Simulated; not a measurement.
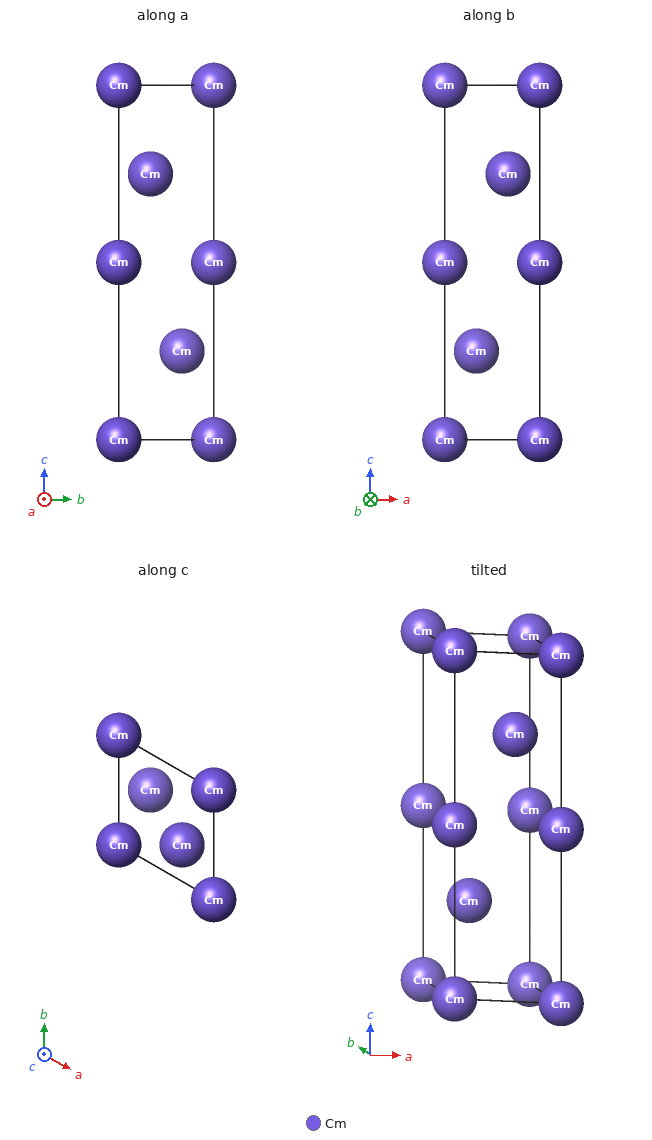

View along the a axis, along the b axis, along the c axis and slightly off an axis, drawn as a spheres-only model. One conventional unit cell is framed, with atoms on its boundary repeated.

Lattice parameters: a = 3.527 Å, b = 3.527 Å, c = 11.405 Å, α = 90.00°, β = 90.00°, γ = 120.00°.

Convert the drawing into a table of Wyckoff sites.

Answer. Space group P6_3/mmc (No. 194).
| atom | site | x | y | z |
| --- | --- | --- | --- | --- |
| Cm | 2a | 0.0000 | 0.0000 | 0.0000 |
| Cm | 2c | 0.3333 | 0.6667 | 0.2500 |

The structure was taken from a structure type known for this element. It was relaxed at fixed volume with the program, DFT PBE, scalar-relativistic, plane waves, PAW.

Time and hardware: a run of the PBE fixed-volume relaxation behind this needed 4.6 s (wall time) on 8 threads of Intel Xeon Platinum 8259CL (Skylake/Cascade Lake). Shared host; development build.
